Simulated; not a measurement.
# The band structure of 2H-WS₂ bilayer, 3R (AB)

2H-WS₂ bilayer, 3R (AB), with a = 3.158 Å in the plane. The plot shows bands calculated with the PBE functional (a plane-wave cutoff of 420 eV and 18 × 18 × 1 k-points). Zero is the top of the valence band.

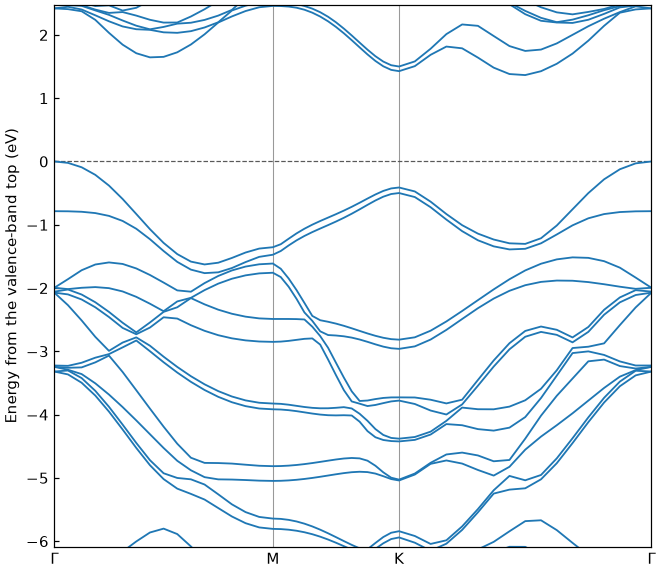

Along this path the valence-band top lies at Γ and the conduction-band bottom between Γ and K (about 50 % of the way from Γ). That makes an indirect gap of 1.36 eV. Vertical transitions start at 1.84 eV, at K. Gaps from PBE tend to fall short of measured ones, often by a third or more. Spin–orbit coupling is left out.

| point | highest filled (eV) | lowest empty (eV) | difference (eV) |
| --- | --- | --- | --- |
| Γ | 0.00 | 2.42 | 2.42 |
| M | −1.35 | 2.46 | 3.81 |
| K | −0.41 | 1.43 | 1.84 |

Measured cost: 47 s on 2 threads of Intel Xeon at 2.50GHz (Skylake/Cascade Lake), shared host (SCF, bands and DOS, PBE-D3(BJ), WS2, 6 atoms, k-mesh 18×18×1, cutoff 420 eV).
